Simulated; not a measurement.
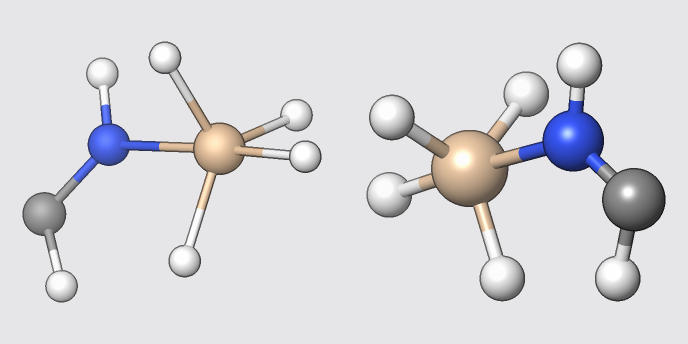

Two views of one molecule. Colours: carbon grey, nitrogen blue, silicon light orange, hydrogen white.

Charge −1, singlet. The geometry was computed by an optimisation with PBE0-D4/def2-TZVPD. No frequency run is at hand to confirm it as a minimum.

Identify the structure.

Formula CH6NSi(-). The point group is Cs. Coordination: 1 C bent; 1 N trigonal planar; 1 Si trigonal bipyramidal.

Time and hardware: the PBE0-D4/def2-TZVPD run behind this (9 atoms in its input) needed 29 s of wall time on 2 threads of Arm Neoverse V1. The host was shared, so the time is rough. The program was a development build.
